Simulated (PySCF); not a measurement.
## Electronic structure of C₃H₇ClOSi (SMILES [SiH3]O/C=C\CCl) in real space

```xyz
13

Si    2.4217   -0.2335   -0.5680
O     0.8093   -0.1150   -0.3505
C     0.0509    0.0156    0.7492
C    -1.2764    0.0771    0.7052
C    -2.0539    0.0478   -0.5603
Cl   -2.9952    1.5691   -0.7407
H     3.0938    0.9799   -0.1021
H     2.9447   -1.3810    0.1762
H     2.4377   -0.4087   -2.0099
H     0.5771    0.0474    1.6961
H    -1.8310    0.1823    1.6234
H    -2.7886   -0.7580   -0.5702
H    -1.3945   -0.0225   -1.4240
```

Geometry: GFN2-xTB.

The calculation used PBE0/pcSseg-1, SCF density, gas phase, non-relativistic in PySCF.

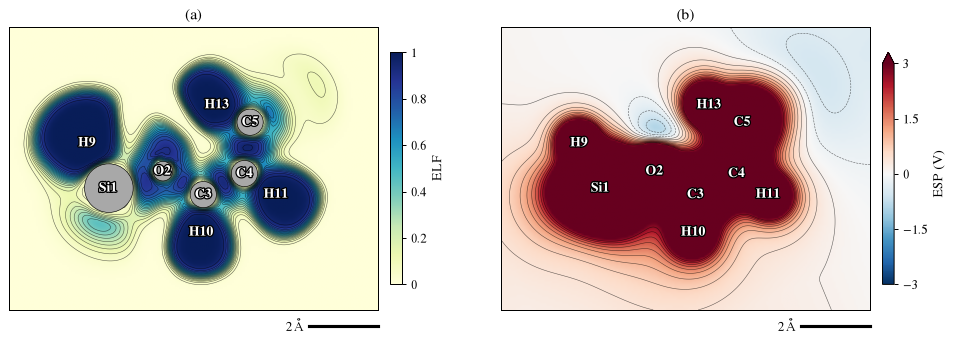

Figure 1. (a) electron localisation function; (b) electrostatic potential on the plane of atoms O2, C3 and H10. Grey discs cover the atomic cores in the ELF map.

**What does the map show?**

Atoms in the plane: Si, O, C and H.
C–C (1.33 Å): the ELF peaks at about 0.95 between the atoms: a multiple bond.
C–O (1.34 Å): the ELF peaks at about 0.90 between the atoms: a polar covalent bond.
Si–O (1.63 Å): the ELF peaks at about 0.90 between the atoms, as expected for a polar covalent bond.
C–H (1.08 Å): the ELF climbs to about 1 towards the hydrogen, as it does in any bond to H; a covalent bond by its length.
C–C (1.49 Å): the ELF peaks at about 0.95 between the atoms, as expected for a covalent bond.
The ELF also peaks beside O2, away from the bonds: lone-pair regions.
In this plane, outside the dense part of the molecule, the potential is most negative (−0.9 V) near O2.

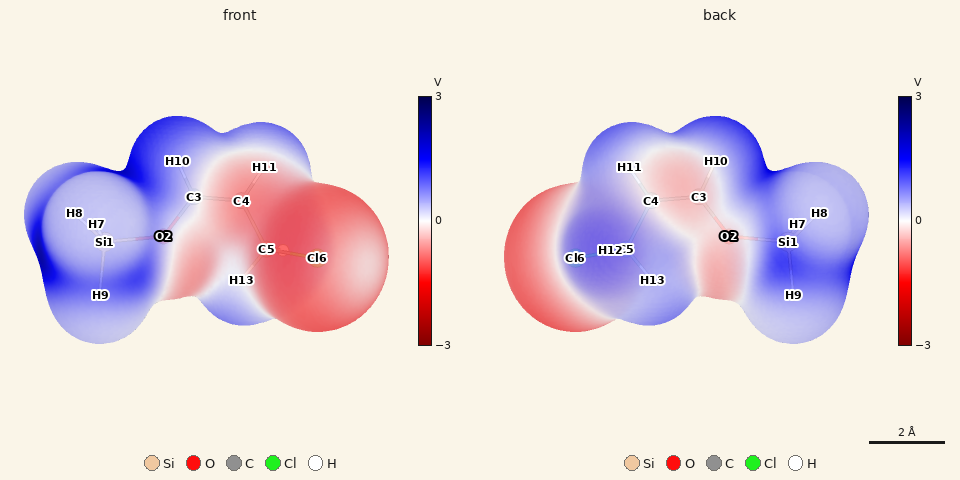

Figure 2. The electrostatic potential painted on the density surface at 0.002 e/bohr³, seen from the front and from behind; the colour scale runs from red (negative) to blue (positive).

**Describe the electrostatic potential map.**

The most negative region (about −1.0 V, or −23 kcal/mol for a unit charge) lies over Cl6, the most positive (about +2.0 V, or +46 kcal/mol for a unit charge) over Si1.

Timing: the PBE0/pcSseg-1 NMR shielding run behind this (13 atoms in its input) took 39 s (wall time) on one thread of Arm Neoverse N1, with a peak memory of 0.71 GiB. The host was shared, so the time is rough.
